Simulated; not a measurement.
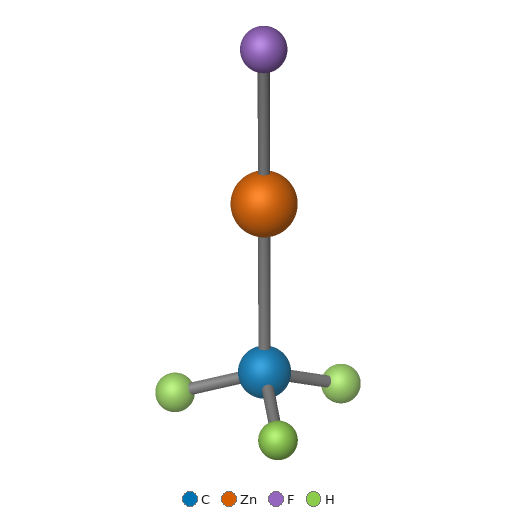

Rendered structure (ball-and-stick style).

Computed geometry: PBE0-D4/def2-TZVP optimisation.

> Give the formula.

CH3FZn, 6 atoms: 1 carbon, 3 hydrogen, 1 fluorine and 1 zinc.

> Count the bonded pairs by element.

3 C–H, 1 C–Zn, 1 F–Zn. Sticks follow a distance rule.

The PBE0-D4/def2-TZVP relaxation behind this (6 atoms in its input) took 7 s of wall time on 4 threads of AMD EPYC 7R13. The host was shared, and the program was a development build.
